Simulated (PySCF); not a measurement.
## Electronic structure of CH5O2Si (SMILES C[Si](O)O) (doublet) in real space

```xyz
9

C     1.2434   -0.3301    0.0224
Si   -0.4644    0.1378   -0.6886
O    -1.6618   -0.6361    0.1442
O    -0.8021    1.7113   -0.4699
H     1.5307   -1.3414   -0.2471
H     1.2265   -0.2615    1.1098
H     2.0091    0.3440   -0.3445
H    -1.6767   -1.5853    0.2075
H    -1.3912    1.9672    0.2410
```

Geometry: GFN2-xTB.

The calculation used UKS B3LYP, pcH-1 on C H O Si, non-relativistic, mean-field spin-orbit, GIAO (PySCF 2.14.0, density-fitted response routines).

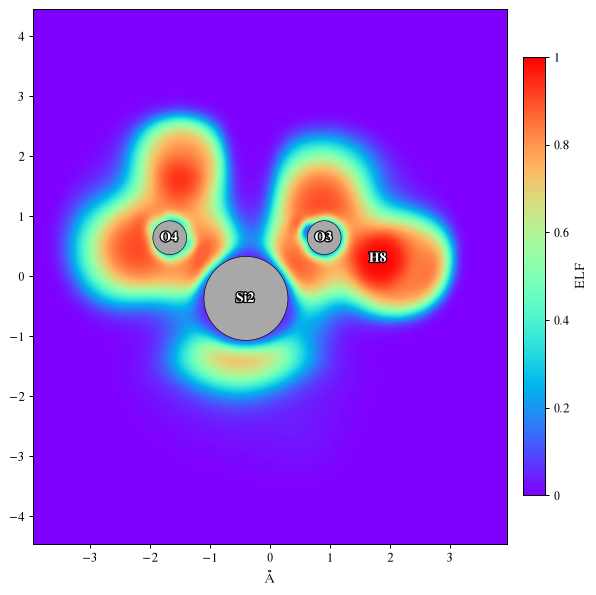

Figure 1. Electron localisation function on the plane of atoms Si2, O3 and H8. Grey discs cover the atomic cores.

Q: Interpret the plot.

A:
- The section cuts through Si, O and H sites.
- Si–O (1.62 Å): the ELF peaks at about 0.85 between the atoms: a polar covalent bond.
- O–H (0.95 Å): the ELF climbs to about 1 towards the hydrogen, as it does in any bond to H: a covalent bond by its length.
- The ELF also peaks beside O4 and O3, away from the bonds: non-bonding electrons, paired or unpaired.

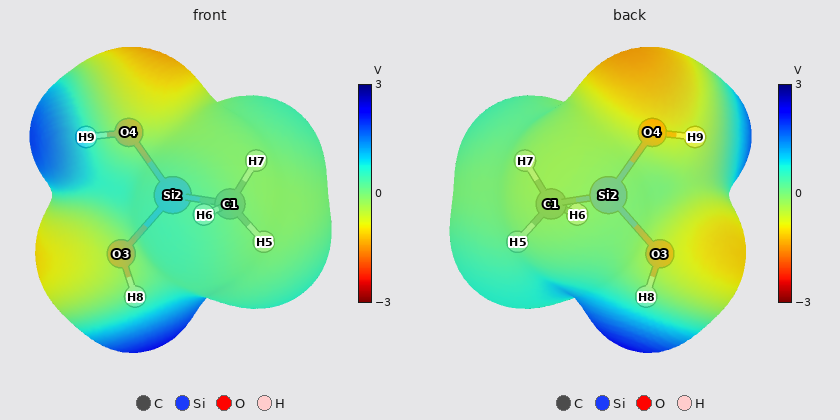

Figure 2. The molecular electrostatic potential painted on the density surface at 0.001 e/bohr³, seen from the front and from behind; the colour scale runs from red (negative) to blue (positive).

Q: Describe the electrostatic potential map.

A: The most negative region (about −1.4 V) lies over O4, the most positive (about +2.2 V) over H8. O4 is a likely acceptor of a hydrogen bond.

The PySCF run behind this (9 atoms in its input) needed 25 s of wall time on one thread of Intel Xeon at 2.7 GHz, with a peak memory of 0.62 GiB. The host was shared with other jobs.
